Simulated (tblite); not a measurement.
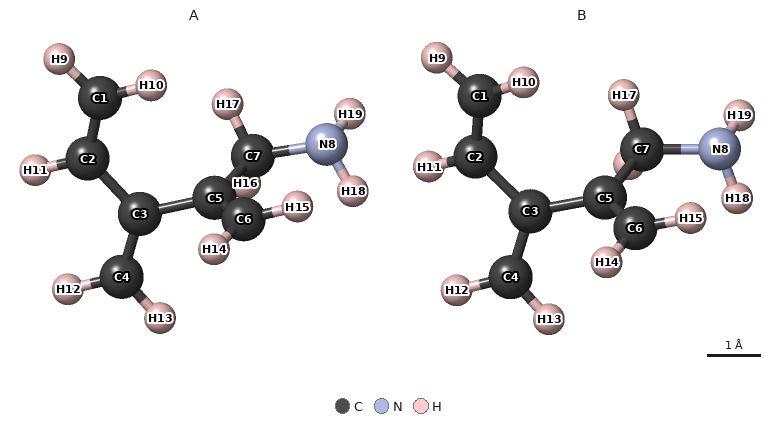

Two geometries of C₇H₁₁N, drawn at one scale. One is the start of a relaxation, the other its converged end. Style: ball-and-stick. Shown face on.

These are results of GFN2-xTB geometry optimisation, gas phase in tblite 0.8.0, not measurements. 

Which geometry has the lower energy?

Answer. Structure A is the relaxed one. The atom that moves furthest after the best rigid fit is H17 (0.42 Å). By element the largest moves are H 0.42 Å, C 0.20 Å, N 0.16 Å. Near-neighbour distances that change, for instance: C7–H16 1.084 → 1.107 Å, C3–C4 1.355 → 1.333 Å, C3–C5 1.465 → 1.486 Å, C7–N8 1.472 → 1.452 Å. Bond angles that change, for instance: C2–C3–C5 124.2° → 117.8°, N8–C7–H16 107.9° → 113.4°, C2–C3–C4 116.6° → 121.3°. After 120 geometry steps the energy has fallen by 0.163 eV.

The GFN2-xTB geometry optimisation behind this (19 atoms in its input) took 0.72 s on one thread of Arm Neoverse V1, with a peak memory of 0.18 GiB. The host was shared, so the time is rough.
